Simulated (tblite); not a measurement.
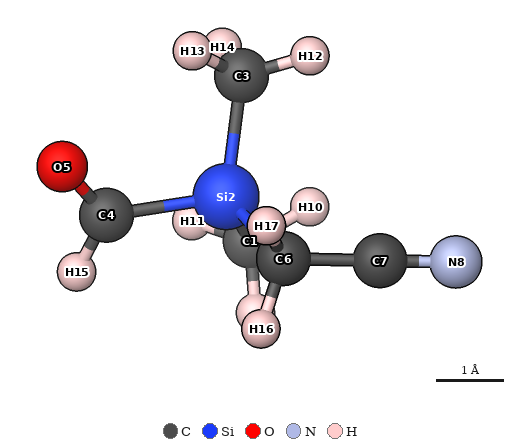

**Figure 1.** The input geometry (ball-and-stick view, seen at a tilt; atoms are numbered from 1 in the order of the input). Bond lengths as drawn: C–C 1.47 Å, C–H 1.09 to 1.14 Å, C–N 1.15 Å, C–O 1.23 Å and C–Si 1.85 to 1.86 Å.

# Geometry relaxation, with input and output: C5H9NOSi (part 1 of 2)

C5H9NOSi, SMILES C[Si](C)(C=O)CC#N, computed with GFN2-xTB geometry optimisation, gas phase (tblite 0.8.0).

It belongs to a series of runs on one base structure; here: constitutional isomer.

What the program printed
```
step      E/eV     max force
  0    -650.21695    2.461
  1    -650.40636    2.601
  2    -650.46635    2.519
  3    -650.49067    2.359
  4    -650.54122    0.453
  5    -650.57195    0.423
  6    -650.62709    0.794
  7    -650.63824    0.393
  8    -650.64821    0.261
  9    -650.65295    0.335
 10    -650.65692    0.226
 11    -650.65921    0.101
 12    -650.66095    0.117
 13    -650.66228    0.104
 14    -650.66368    0.150
 15    -650.66539    0.147
 16    -650.66754    0.122
 17    -650.67009    0.150
 18    -650.67304    0.164
 19    -650.67602    0.189
 20    -650.67831    0.124
 21    -650.67996    0.094
 22    -650.68145    0.109
 23    -650.68284    0.117
 24    -650.68388    0.091
 25    -650.68448    0.072
 26    -650.68491    0.063
 27    -650.68542    0.083
 28    -650.68608    0.105
 29    -650.68681    0.106
 30    -650.68754    0.095
 31    -650.68829    0.064
 32    -650.68904    0.078
 33    -650.68968    0.072
 34    -650.69009    0.043
 35    -650.69035    0.038
 36    -650.69060    0.051
 37    -650.69089    0.068
 38    -650.69117    0.059
 39    -650.69136    0.031
 40    -650.69147    0.024
 41    -650.69156    0.029
 42    -650.69168    0.039
 43    -650.69186    0.040
 44    -650.69212    0.042
 45    -650.69245    0.052
 46    -650.69286    0.058
 47    -650.69346    0.081
 48    -650.69432    0.107
 49    -650.69532    0.096
 50    -650.69600    0.047
 51    -650.69633    0.040
 52    -650.69653    0.063
 53    -650.69674    0.063
 54    -650.69701    0.057
 55    -650.69738    0.034
 56    -650.69753    0.033
 57    -650.69765    0.031
 58    -650.69777    0.031
 59    -650.69789    0.025
 60    -650.69798    0.027
 61    -650.69807    0.034
 62    -650.69823    0.052
 63    -650.69855    0.090
 64    -650.69915    0.117
 65    -650.69981    0.097
 66    -650.70023    0.062
 67    -650.70051    0.057
 68    -650.70072    0.049
 69    -650.70100    0.044
 70    -650.70128    0.047
 71    -650.70154    0.044
 72    -650.70177    0.044
 73    -650.70204    0.049
 74    -650.70226    0.038
 75    -650.70234    0.030
 76    -650.70239    0.010
 77    -650.70241    0.012
 78    -650.70244    0.016
 79    -650.70248    0.023
 80    -650.70254    0.022
 81    -650.70260    0.016
 82    -650.70265    0.017
 83    -650.70270    0.017
 84    -650.70277    0.021
 85    -650.70285    0.020
 86    -650.70294    0.024
 87    -650.70305    0.028
 88    -650.70319    0.032
 89    -650.70335    0.026
 90    -650.70347    0.026
 91    -650.70356    0.024
 92    -650.70362    0.015
 93    -650.70366    0.009
```

Trajectory as extended XYZ (Å, eV, eV/Å), 28 of the 94 frames kept, from step=0 to step=93
```
17
Properties=species:S:1:pos:R:3:forces:R:3 step=0 energy=-650.21695
C    -1.0174   -1.1385   -1.0716   -1.4960   0.0200  -0.3190
Si   -0.1892    0.0190    0.1326   -0.1960  -0.2500  -0.9570
C    -0.4725    1.7948   -0.2819   -1.1200   1.1400  -0.1050
C    -1.0325   -0.2458    1.7548   -0.3070   1.1790   1.9790
O    -1.1257    0.6462    2.5917   -0.0930  -1.1260  -0.6930
C     1.5885   -0.3973    0.4173    2.4170  -0.4410   0.1440
C     2.3878   -0.4067   -0.8111    0.0700   0.1330   0.1960
N     3.0231   -0.4055   -1.7717   -0.6940  -0.0160   0.9150
H    -0.7048   -2.1793   -0.9879   -0.0220   0.2470  -0.3100
H    -0.8817   -0.7294   -2.0873   -0.1300  -0.6660   0.4010
H    -2.1242   -1.0982   -0.8233    1.1190  -0.2120  -0.5680
H     0.2491    2.1976   -1.0021   -0.3160   0.1120   0.4350
H    -0.4911    2.3508    0.6891    0.1270  -0.0630  -1.0690
H    -1.5073    1.8634   -0.7325    1.1110   0.2560   0.4280
H    -1.4406   -1.2372    1.9440   -0.3640  -0.3860   0.4350
H     1.7341   -1.3905    0.9072   -0.1100   0.6030  -0.3410
H     1.9975    0.3687    1.1226    0.0050  -0.5300  -0.5700
17
Properties=species:S:1:pos:R:3:forces:R:3 step=3 energy=-650.49067
C    -1.0537   -1.1435   -1.0835    0.2160  -0.0030   0.0120
Si   -0.1873    0.0121    0.1067    0.2260   0.0130   0.0800
C    -0.4968    1.8214   -0.2865    0.2000  -0.3020  -0.0140
C    -1.0348   -0.2462    1.7818   -0.0690   0.8300   1.0230
O    -1.1367    0.6451    2.6107   -0.0420  -1.0170  -0.6210
C     1.6514   -0.4072    0.4208   -0.2280   0.0710  -0.1840
C     2.3955   -0.4024   -0.7994   -0.9780   0.0130   2.1470
N     3.0023   -0.4055   -1.7496    1.1210   0.0140  -1.9870
H    -0.7080   -2.1670   -1.0023   -0.0300  -0.0430  -0.2070
H    -0.8890   -0.7573   -2.0790   -0.1300  -0.3170  -0.2910
H    -2.1022   -1.1080   -0.8450   -0.4210  -0.1620  -0.2200
H     0.2355    2.2060   -0.9848   -0.0330   0.2860   0.0430
H    -0.4868    2.3574    0.6534    0.0340   0.3780  -0.1050
H    -1.4804    1.8798   -0.7232   -0.2280   0.3650  -0.1410
H    -1.4561   -1.2496    1.9657   -0.1760  -0.0240   0.3550
H     1.7339   -1.3770    0.8983    0.1420  -0.1850   0.0490
H     2.0060    0.3540    1.1059    0.3980   0.0840   0.0590
17
Properties=species:S:1:pos:R:3:forces:R:3 step=7 energy=-650.63824
C    -1.0648   -1.1469   -1.0940    0.0530  -0.1200  -0.1320
Si   -0.1792    0.0040    0.1151   -0.2590   0.0760   0.1640
C    -0.4986    1.8190   -0.2933    0.0580   0.2270  -0.0170
C    -1.0336   -0.2560    1.8286   -0.1270  -0.0890   0.0420
O    -1.1640    0.6173    2.6481    0.0510  -0.0080   0.0150
C     1.6674   -0.4071    0.4319    0.0200   0.0320   0.0500
C     2.4323   -0.4000   -0.7687    0.0510  -0.0500  -0.3860
N     2.9924   -0.4018   -1.7684   -0.0420   0.0270   0.1900
H    -0.7133   -2.1715   -1.0396   -0.0220  -0.0780   0.0590
H    -0.9127   -0.8213   -2.1165   -0.0120   0.0310  -0.0870
H    -2.1321   -1.1398   -0.8953   -0.0360  -0.0640  -0.0550
H     0.2256    2.2521   -0.9725    0.0810  -0.0360  -0.1340
H    -0.4788    2.4137    0.6126   -0.0110   0.0660   0.1310
H    -1.4829    1.9410   -0.7330   -0.0430   0.0200  -0.0550
H    -1.4873   -1.2529    2.0315    0.0450   0.0020   0.0510
H     1.7540   -1.3884    0.8993    0.0840   0.0010   0.0520
H     2.0685    0.3506    1.1040    0.1100  -0.0360   0.1110
17
Properties=species:S:1:pos:R:3:forces:R:3 step=10 energy=-650.65692
C    -1.0661   -1.1562   -1.1068    0.0100   0.0270   0.0350
Si   -0.2007    0.0102    0.1279    0.0550   0.0290  -0.1190
C    -0.4970    1.8404   -0.2950    0.0010  -0.0290   0.0280
C    -1.0469   -0.2648    1.8423   -0.0490   0.0600   0.0050
O    -1.1647    0.6113    2.6614    0.0270  -0.0160   0.0380
C     1.6722   -0.4039    0.4359   -0.0910   0.0180  -0.0540
C     2.4291   -0.4037   -0.7782   -0.1900   0.0260   0.1200
N     2.9969   -0.3983   -1.7709    0.0590   0.0020  -0.0600
H    -0.7161   -2.1824   -1.0412    0.0040   0.0060   0.0380
H    -0.9182   -0.8327   -2.1334    0.0430   0.0120   0.0350
H    -2.1379   -1.1554   -0.9150    0.0410  -0.0520  -0.0550
H     0.2324    2.2577   -0.9840    0.0020  -0.0730   0.0020
H    -0.4778    2.4344    0.6153    0.0080   0.0370  -0.0150
H    -1.4835    1.9584   -0.7397    0.0620   0.0470   0.0030
H    -1.4912   -1.2585    2.0542    0.0000  -0.0940   0.0520
H     1.7680   -1.3878    0.9038    0.0160   0.0670  -0.0200
H     2.0944    0.3434    1.1134    0.0030  -0.0680  -0.0340
17
Properties=species:S:1:pos:R:3:forces:R:3 step=14 energy=-650.66368
C    -1.0627   -1.1573   -1.1075   -0.0020  -0.0200  -0.0080
Si   -0.2077    0.0154    0.1239   -0.0970  -0.0210   0.1130
C    -0.4943    1.8450   -0.2920    0.0030   0.0060  -0.0150
C    -1.0582   -0.2648    1.8445    0.0380  -0.0460   0.0150
O    -1.1601    0.6061    2.6712   -0.0040  -0.0250  -0.0050
C     1.6582   -0.3999    0.4317    0.0010  -0.0070   0.0150
C     2.4085   -0.3997   -0.7835    0.0240   0.0190  -0.0500
N     2.9971   -0.3966   -1.7651   -0.0480   0.0070   0.0160
H    -0.7141   -2.1836   -1.0339    0.0520   0.0160   0.0150
H    -0.9100   -0.8338   -2.1327    0.0600  -0.0120   0.0040
H    -2.1350   -1.1684   -0.9297   -0.0190   0.0000  -0.0140
H     0.2370    2.2459   -0.9875    0.0420  -0.0180   0.0130
H    -0.4746    2.4465    0.6136    0.0410   0.0110  -0.0260
H    -1.4753    1.9723   -0.7420   -0.0130   0.0330  -0.0080
H    -1.4883   -1.2686    2.0678    0.0280   0.0450  -0.0130
H     1.7721   -1.3789    0.9012   -0.0640  -0.0450  -0.0270
H     2.1006    0.3325    1.1101   -0.0420   0.0570  -0.0250
17
Properties=species:S:1:pos:R:3:forces:R:3 step=17 energy=-650.67009
C    -1.0593   -1.1596   -1.1061   -0.0130  -0.0330  -0.0120
Si   -0.2303    0.0160    0.1377   -0.0070   0.0490  -0.0600
C    -0.4915    1.8462   -0.2910   -0.0070   0.0680  -0.0260
C    -1.0620   -0.2729    1.8518    0.0220   0.0450   0.1410
O    -1.1564    0.5936    2.6842   -0.0070   0.0410   0.0240
C     1.6372   -0.3965    0.4273    0.0470  -0.0030  -0.0050
C     2.3836   -0.3889   -0.7901   -0.0170  -0.0490   0.0630
N     2.9879   -0.3932   -1.7605    0.0090   0.0330  -0.1420
H    -0.6984   -2.1799   -1.0220    0.0450  -0.0280   0.0190
H    -0.8841   -0.8397   -2.1285    0.0430   0.0070  -0.0030
H    -2.1353   -1.1849   -0.9526   -0.0080   0.0130  -0.0160
H     0.2509    2.2266   -0.9853    0.0660  -0.0290  -0.0320
H    -0.4599    2.4644    0.6014    0.0410  -0.0100   0.0530
H    -1.4661    1.9994   -0.7458   -0.0340  -0.0170  -0.0210
H    -1.4793   -1.2731    2.0827   -0.0340  -0.1210  -0.0140
H     1.7600   -1.3775    0.8897   -0.0700  -0.0540  -0.0140
H     2.0959    0.3321    1.0971   -0.0750   0.0870   0.0460
17
Properties=species:S:1:pos:R:3:forces:R:3 step=21 energy=-650.67996
C    -1.0533   -1.1676   -1.1048    0.0460   0.0160   0.0120
Si   -0.2623    0.0255    0.1482    0.0380   0.0020   0.0110
C    -0.4867    1.8590   -0.2944    0.0300  -0.0130   0.0060
C    -1.0628   -0.2823    1.8812   -0.0210  -0.0030  -0.0550
O    -1.1537    0.5836    2.7137   -0.0230  -0.0560   0.0550
C     1.6117   -0.3916    0.4196   -0.0180   0.0110  -0.0230
C     2.3538   -0.3826   -0.8009    0.0640  -0.0180  -0.0280
N     2.9636   -0.3808   -1.7694   -0.0900   0.0240  -0.0150
H    -0.6670   -2.1778   -0.9993   -0.0380  -0.0100   0.0080
H    -0.8362   -0.8470   -2.1197   -0.0150  -0.0180  -0.0050
H    -2.1343   -1.2065   -0.9902    0.0510  -0.0120  -0.0310
H     0.2822    2.1908   -0.9873   -0.0310   0.0230  -0.0310
H    -0.4292    2.4857    0.5922    0.0060  -0.0250   0.0040
H    -1.4559    2.0360   -0.7550    0.0490   0.0030  -0.0020
H    -1.4690   -1.2964    2.1019    0.0300   0.0670   0.0380
H     1.7248   -1.3820    0.8691   -0.0180   0.0650   0.0240
H     2.0673    0.3460    1.0854   -0.0620  -0.0560   0.0320
17
Properties=species:S:1:pos:R:3:forces:R:3 step=24 energy=-650.68388
C    -1.0448   -1.1694   -1.1036    0.0040  -0.0180  -0.0230
Si   -0.2686    0.0307    0.1503   -0.0710  -0.0250   0.0510
C    -0.4801    1.8635   -0.2957    0.0240  -0.0140  -0.0100
C    -1.0661   -0.2837    1.8902    0.0040   0.0070  -0.0090
O    -1.1564    0.5721    2.7337    0.0050  -0.0220  -0.0270
C     1.6013   -0.3884    0.4130    0.0160  -0.0120   0.0200
C     2.3489   -0.3834   -0.8038   -0.0390   0.0500  -0.0070
N     2.9426   -0.3717   -1.7819   -0.0300  -0.0010  -0.0310
H    -0.6600   -2.1794   -0.9896   -0.0090  -0.0040   0.0090
H    -0.8195   -0.8534   -2.1177    0.0210  -0.0120  -0.0170
H    -2.1266   -1.2165   -1.0102    0.0140   0.0160   0.0140
H     0.2905    2.1812   -0.9933   -0.0110   0.0440  -0.0110
H    -0.4155    2.4909    0.5899    0.0120  -0.0110  -0.0140
H    -1.4452    2.0508   -0.7594    0.0180  -0.0030   0.0110
H    -1.4625   -1.3002    2.1154    0.0290   0.0310  -0.0280
H     1.7078   -1.3756    0.8653    0.0020  -0.0200   0.0430
H     2.0471    0.3447    1.0875    0.0100  -0.0080   0.0290
17
Properties=species:S:1:pos:R:3:forces:R:3 step=28 energy=-650.68608
C    -1.0386   -1.1732   -1.1060   -0.0030   0.0060   0.0130
Si   -0.2813    0.0304    0.1556    0.0870   0.0170  -0.0560
C    -0.4721    1.8636   -0.2981   -0.0110   0.0120  -0.0050
C    -1.0678   -0.2840    1.8941    0.0010  -0.0060  -0.0040
O    -1.1558    0.5658    2.7430    0.0000   0.0330   0.0070
C     1.5930   -0.3882    0.4143   -0.0170   0.0070   0.0290
C     2.3334   -0.3732   -0.8085   -0.0210  -0.0190   0.0100
N     2.9199   -0.3654   -1.7917   -0.0750   0.0220   0.0440
H    -0.6554   -2.1820   -0.9804   -0.0010  -0.0140  -0.0070
H    -0.8011   -0.8594   -2.1182    0.0120  -0.0230   0.0030
H    -2.1203   -1.2196   -1.0206   -0.0190   0.0080  -0.0140
H     0.2957    2.1808   -0.9988    0.0140  -0.0010  -0.0010
H    -0.4026    2.4921    0.5858    0.0180  -0.0010   0.0050
H    -1.4356    2.0598   -0.7598   -0.0220  -0.0040   0.0020
H    -1.4526   -1.3026    2.1169   -0.0070  -0.0370  -0.0050
H     1.6979   -1.3757    0.8692    0.0250   0.0060  -0.0220
H     2.0364    0.3426    1.0933    0.0170  -0.0050   0.0020
17
Properties=species:S:1:pos:R:3:forces:R:3 step=31 energy=-650.68829
C    -1.0337   -1.1774   -1.1086    0.0090   0.0050   0.0190
Si   -0.2799    0.0311    0.1520   -0.0190   0.0200   0.0400
C    -0.4646    1.8652   -0.3030   -0.0070   0.0240   0.0000
C    -1.0677   -0.2828    1.8974    0.0180  -0.0200  -0.0560
O    -1.1564    0.5645    2.7493   -0.0040  -0.0390  -0.0510
C     1.5881   -0.3884    0.4236    0.0110   0.0070   0.0190
C     2.3148   -0.3648   -0.8064    0.0100  -0.0530   0.0180
N     2.8828   -0.3550   -1.8000   -0.0490   0.0330   0.0200
H    -0.6550   -2.1876   -0.9751   -0.0150   0.0060   0.0050
H    -0.7841   -0.8721   -2.1210   -0.0060  -0.0160   0.0160
H    -2.1169   -1.2178   -1.0303    0.0090   0.0060  -0.0260
H     0.2997    2.1882   -1.0051    0.0140  -0.0390  -0.0060
H    -0.3877    2.4907    0.5824    0.0010   0.0040   0.0170
H    -1.4302    2.0649   -0.7586   -0.0230  -0.0020   0.0040
H    -1.4446   -1.3090    2.1148    0.0080   0.0550   0.0110
H     1.6957   -1.3772    0.8745    0.0230   0.0000  -0.0320
H     2.0328    0.3393    1.1043    0.0200   0.0100   0.0020
17
Properties=species:S:1:pos:R:3:forces:R:3 step=34 energy=-650.69009
C    -1.0286   -1.1797   -1.1077    0.0030   0.0020  -0.0020
Si   -0.2810    0.0347    0.1522   -0.0320  -0.0060  -0.0020
C    -0.4599    1.8691   -0.3062   -0.0030  -0.0130   0.0170
C    -1.0658   -0.2845    1.8933   -0.0050   0.0000  -0.0050
O    -1.1566    0.5600    2.7477    0.0000   0.0090  -0.0320
C     1.5837   -0.3875    0.4336    0.0180  -0.0100   0.0020
C     2.2979   -0.3638   -0.8014    0.0180   0.0140  -0.0020
N     2.8467   -0.3421   -1.8051    0.0040   0.0110  -0.0410
H    -0.6556   -2.1914   -0.9687   -0.0140   0.0100   0.0300
H    -0.7691   -0.8838   -2.1202    0.0030   0.0070   0.0080
H    -2.1129   -1.2157   -1.0423    0.0140   0.0080  -0.0100
H     0.3056    2.1866   -1.0106   -0.0180  -0.0380   0.0040
H    -0.3749    2.4909    0.5815   -0.0120   0.0170  -0.0070
H    -1.4284    2.0697   -0.7569    0.0140   0.0140   0.0120
H    -1.4370   -1.3097    2.1139   -0.0050  -0.0100  -0.0060
H     1.6964   -1.3790    0.8741   -0.0030  -0.0230   0.0240
H     2.0325    0.3383    1.1128    0.0190   0.0080   0.0100
17
Properties=species:S:1:pos:R:3:forces:R:3 step=38 energy=-650.69117
C    -1.0248   -1.1806   -1.1073   -0.0040   0.0020  -0.0030
Si   -0.2864    0.0355    0.1534    0.0560  -0.0120   0.0120
C    -0.4581    1.8693   -0.3039   -0.0070   0.0000   0.0020
C    -1.0673   -0.2874    1.8910   -0.0060  -0.0080   0.0050
O    -1.1567    0.5595    2.7429   -0.0180   0.0130   0.0100
C     1.5822   -0.3884    0.4380    0.0050   0.0000  -0.0140
C     2.2896   -0.3594   -0.8019    0.0130   0.0040  -0.0290
N     2.8239   -0.3312   -1.8139   -0.0140   0.0080   0.0260
H    -0.6565   -2.1916   -0.9556   -0.0020  -0.0090   0.0100
H    -0.7548   -0.8892   -2.1176    0.0200  -0.0040  -0.0130
H    -2.1089   -1.2147   -1.0548   -0.0220   0.0130   0.0000
H     0.3076    2.1730   -1.0130    0.0060  -0.0050  -0.0040
H    -0.3675    2.4969    0.5788    0.0090   0.0040   0.0040
H    -1.4241    2.0791   -0.7542   -0.0170  -0.0020   0.0000
H    -1.4327   -1.3140    2.1142   -0.0110  -0.0030   0.0060
H     1.6938   -1.3823    0.8768    0.0010   0.0260  -0.0010
H     2.0337    0.3377    1.1171   -0.0060  -0.0260  -0.0110
17
Properties=species:S:1:pos:R:3:forces:R:3 step=41 energy=-650.69156
C    -1.0245   -1.1804   -1.1077    0.0020   0.0010   0.0030
Si   -0.2808    0.0340    0.1535   -0.0260   0.0040   0.0060
C    -0.4585    1.8685   -0.3030    0.0040  -0.0020  -0.0030
C    -1.0676   -0.2879    1.8898    0.0050   0.0020   0.0050
O    -1.1599    0.5614    2.7393   -0.0210  -0.0090  -0.0010
C     1.5858   -0.3895    0.4394   -0.0010   0.0020  -0.0070
C     2.2905   -0.3582   -0.8015   -0.0130  -0.0010   0.0000
N     2.8159   -0.3265   -1.8175    0.0220   0.0070  -0.0170
H    -0.6602   -2.1928   -0.9519   -0.0100   0.0030   0.0000
H    -0.7513   -0.8924   -2.1188    0.0150  -0.0110   0.0080
H    -2.1095   -1.2104   -1.0567    0.0070   0.0180   0.0020
H     0.3062    2.1710   -1.0141    0.0010   0.0010  -0.0010
H    -0.3659    2.4978    0.5787    0.0090  -0.0080  -0.0010
H    -1.4254    2.0791   -0.7521   -0.0040  -0.0170   0.0090
H    -1.4341   -1.3145    2.1134   -0.0090   0.0110   0.0060
H     1.6958   -1.3820    0.8798    0.0100  -0.0030  -0.0070
H     2.0365    0.3348    1.1196    0.0070   0.0020  -0.0010
17
Properties=species:S:1:pos:R:3:forces:R:3 step=45 energy=-650.69245
C    -1.0223   -1.1791   -1.1062    0.0110   0.0020   0.0130
Si   -0.2787    0.0321    0.1580    0.0120   0.0020  -0.0120
C    -0.4579    1.8655   -0.3014    0.0100  -0.0120   0.0060
C    -1.0693   -0.2896    1.8908   -0.0480   0.0150   0.0120
O    -1.1770    0.5635    2.7344    0.0010   0.0210   0.0180
C     1.5895   -0.3905    0.4367   -0.0050  -0.0030   0.0110
C     2.2871   -0.3545   -0.8085    0.0070   0.0110   0.0090
N     2.8083   -0.3129   -1.8266    0.0020  -0.0030   0.0090
H    -0.6708   -2.1942   -0.9402   -0.0230  -0.0100   0.0070
H    -0.7317   -0.9027   -2.1161   -0.0110   0.0010   0.0220
H    -2.1083   -1.1932   -1.0627    0.0260   0.0050  -0.0260
H     0.3052    2.1620   -1.0171   -0.0260   0.0110  -0.0090
H    -0.3567    2.4976    0.5775   -0.0030  -0.0080  -0.0060
H    -1.4293    2.0731   -0.7434    0.0280  -0.0020   0.0080
H    -1.4407   -1.3129    2.1160    0.0050  -0.0290  -0.0040
H     1.7025   -1.3813    0.8793    0.0060  -0.0320  -0.0370
H     2.0432    0.3290    1.1199    0.0080   0.0320  -0.0230
17
Properties=species:S:1:pos:R:3:forces:R:3 step=48 energy=-650.69432
C    -1.0125   -1.1781   -1.0999    0.0010  -0.0290  -0.0030
Si   -0.2806    0.0298    0.1693    0.0600  -0.0350   0.0810
C    -0.4517    1.8584   -0.2971    0.0080   0.0120   0.0030
C    -1.0857   -0.2912    1.8992   -0.0320   0.0060  -0.0150
O    -1.2136    0.5675    2.7342    0.0020  -0.0040   0.0040
C     1.5908   -0.3920    0.4322    0.0320  -0.0050   0.0030
C     2.2725   -0.3411   -0.8228    0.0420   0.0150  -0.0190
N     2.7857   -0.2814   -1.8448   -0.0460  -0.0160   0.0810
H    -0.6951   -2.1992   -0.9087   -0.0260  -0.0350   0.0200
H    -0.6819   -0.9280   -2.1034   -0.0020   0.0260  -0.0030
H    -2.0981   -1.1602   -1.0916   -0.0170  -0.0100  -0.0310
H     0.3020    2.1394   -1.0272   -0.0040   0.0290  -0.0430
H    -0.3308    2.5003    0.5706    0.0000   0.0030   0.0350
H    -1.4274    2.0686   -0.7243   -0.0150   0.0190  -0.0190
H    -1.4502   -1.3182    2.1266    0.0230   0.0150  -0.0120
H     1.7135   -1.3870    0.8651   -0.0020   0.0030  -0.0520
H     2.0562    0.3243    1.1126   -0.0240   0.0070  -0.0310
```

The GFN2-xTB geometry optimisation behind this (17 atoms in its input) took 0.91 s (wall time) on one thread of Intel Xeon at 2.7 GHz, with a peak memory of 0.18 GiB. The host was shared with other jobs.
